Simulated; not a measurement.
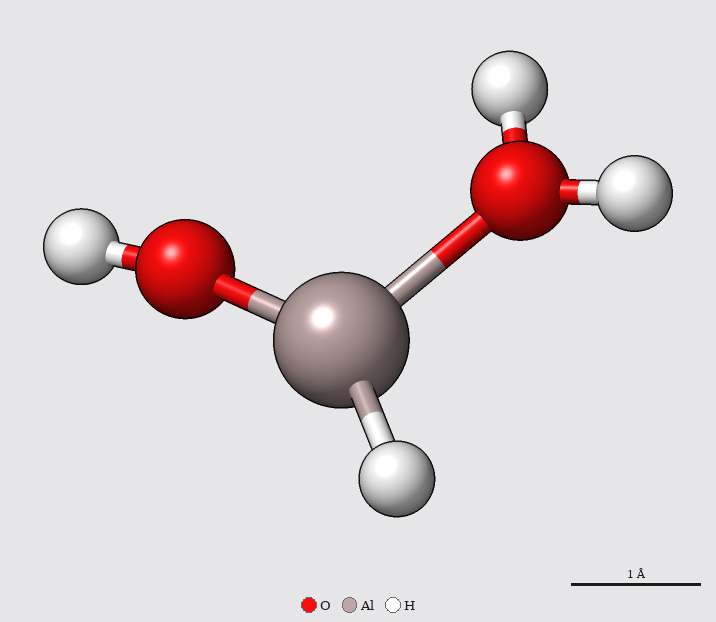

The structure as it stands in the input.

Input:

```yaml
crystal:
  periodic: [false, false, false]
  atoms:
    - {symbol: O, position_ang: [-1.237350, -1.005590, -0.417420]}
    - {symbol: Al, position_ang: [-0.065120, 0.050040, -0.767880]}
    - {symbol: O, position_ang: [0.737820, 0.519490, 0.808500]}
    - {symbol: H, position_ang: [-1.960590, -1.626370, -0.395060]}
    - {symbol: H, position_ang: [0.614450, 0.789850, -1.863680]}
    - {symbol: H, position_ang: [0.441770, 0.135160, 1.656190]}
    - {symbol: H, position_ang: [1.469010, 1.137420, 0.979350]}
basis:
  gaussian: {orbitals: def2-TZVP}
total_charge: 1
hamiltonian: {xc: pbe0, dispersion: d4}
relax: {f_tol: 0.005, max_steps: 200}
```

Command:

```sh
dft run in.yaml --threads 2 --pin off --events-out ev --progress --plain --max-ram 4352MiB
```

Output (its end):

```
757 factors; their error is unknown
mean field -10745.86170133 eV, -394.9031337172 hartree, gradient 1.4e-5 eV, S^2 0.000000; 1 other end points of the search recorded, 0 dependent functions left out
the calculation of the forces begins
reference -10745.86172963 eV, -394.9031347574 hartree; 16, 16 occupied and 107, 107 virtual orbitals, 757 factors
Total energy: -10745.91872498 eV, -394.9052292977 hartree
Atom 0 at    -1.199424    -1.005028    -0.194179 Å, force     0.001524     0.001224     0.001177 eV/Å
Atom 1 at    -0.074700     0.045557    -0.775136 Å, force     0.002579     0.002791    -0.002228 eV/Å
Atom 2 at     0.727296     0.507880     0.832999 Å, force    -0.002883    -0.002451     0.000114 eV/Å
Atom 3 at    -1.897647    -1.556429    -0.543021 Å, force     0.000187     0.000261    -0.000927 eV/Å
Atom 4 at     0.571951     0.773194    -1.978972 Å, force    -0.001995    -0.001900    -0.000386 eV/Å
Atom 5 at     0.410807     0.118233     1.663253 Å, force     0.001796     0.000875     0.002598 eV/Å
Atom 6 at     1.461706     1.116593     0.995056 Å, force    -0.001209    -0.000800    -0.000349 eV/Å
Dipole moment:     0.417653     0.319476     0.282306 e Å
```

The PBE0-D4/def2-TZVP relaxation behind this (7 atoms in its input) took 16 s of wall time on 2 threads of Arm Neoverse V1. The host was shared, so the time is rough. The program was a development build.
